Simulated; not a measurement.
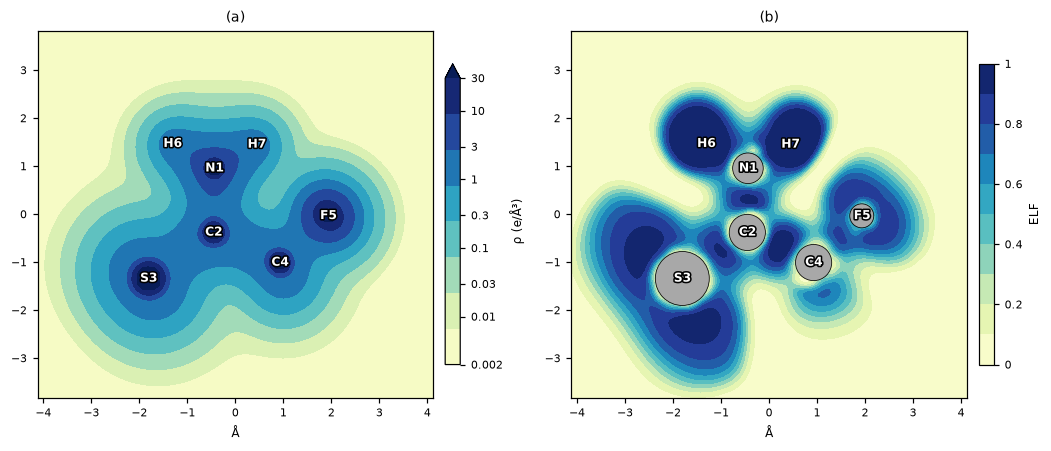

Figure 1: C2H4FNS (SMILES NC(=S)CF). (a) electron density; (b) electron localisation function on the plane of atoms S3, C2 and C4. Grey discs cover the atomic cores in the ELF map.

The calculation used RKS B3LYP-D4/6-31G*.

Input

```
crystal:
  periodic: [false, false, false]
  atoms:
    - { symbol: "N", position_ang: [-1.2784, -0.2834, 0.2244] }
    - { symbol: C, position_ang: [-0.0884, 0.2179, 0.542] }
    - { symbol: S, position_ang: [1.17901, 0.11873, -0.51271] }
    - { symbol: C, position_ang: [0.04823, 0.94684, 1.92563] }
    - { symbol: F, position_ang: [-1.19814, 0.83275, 2.58085] }
    - { symbol: H, position_ang: [-1.4944, -0.6688, -0.6857] }
    - { symbol: H, position_ang: [-2.0737, -0.1383, 0.8627] }
    - { symbol: H, position_ang: [0.27225, 1.97646, 1.78247] }
    - { symbol: H, position_ang: [0.79854, 0.42986, 2.47437] }
basis:
  gaussian: { orbitals: "6-31G*" }
hamiltonian:
  xc: b3lyp
  dispersion: d4
relax:
  f_tol: 0.015
  max_steps: 40
output:
  orbitals: {}
```

Command:

```sh
dft run input.yaml --threads 1 --pin off --max-ram 2048MiB --backend cpu --events-out ev --progress --plain --runs-dir out
```

The fields are those of the relaxed geometry.

Read the bonding off the picture.

Answer. Atoms in the plane: N, C, S, F and H. C–N (1.34 Å): ρ is about 2.4 e/Å³ halfway; the ELF peaks at about 0.95 between the atoms, as expected for localised, covalent bonding. C–F (1.40 Å): the density is about 1.9 e/Å³ at the midpoint, with its minimum of 1.5 e/Å³ about 0.5 Å from C; the ELF peaks at about 0.80 between the atoms: a shared but strongly polarised pair. C–C (1.52 Å): the density is about 1.8 e/Å³ at the midpoint; the ELF peaks at about 1 between the atoms: a shared electron pair. C–S (1.66 Å): the density is about 1.5 e/Å³ at the midpoint; the ELF peaks at about 0.90 between the atoms; a covalent bond. N–H (1.01 Å): ρ is about 2.9 e/Å³ halfway; the ELF climbs to about 1 towards the hydrogen, as it does in any bond to H: a covalent bond by its length. The ELF also peaks beside S3 and F5, away from the bonds: lone-pair regions.

Time and hardware: the B3LYP-D4/6-31G* relaxation behind this (9 atoms in its input) needed 27 s on one thread of Arm Neoverse V2. The host was shared, and the program was a development build.
